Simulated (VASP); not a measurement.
# Nb(111), layer by layer

A slab of 11 layers with Nb(111) faces, relaxed. Calculated in VASP with the r²SCAN functional (a plane-wave cutoff of 320 eV and 9 × 9 × 1 k-points). The map gives each layer's density of states an atom. Energies come in steps of 0.2 eV.

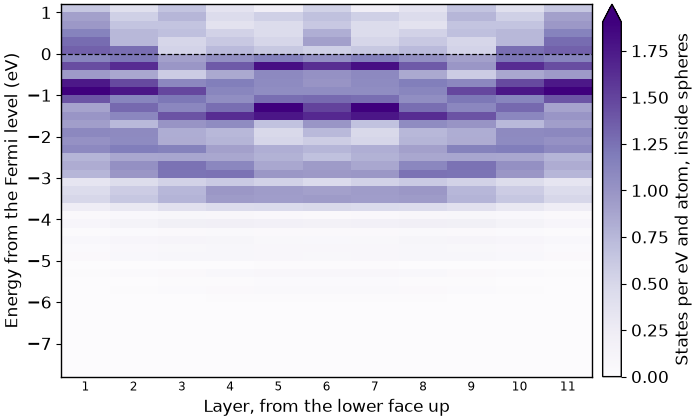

On average between 0 and 1 eV the outermost layers have 1.1 states per eV and atom, the middle layer 0.72.

Run time: 3.6 min on 4 MPI ranks of AMD EPYC 9R45 (Zen 5), shared host (VASP, SCF, r2SCAN, Nb, 11 atoms, k-mesh 9×9×1, cutoff 320 eV).
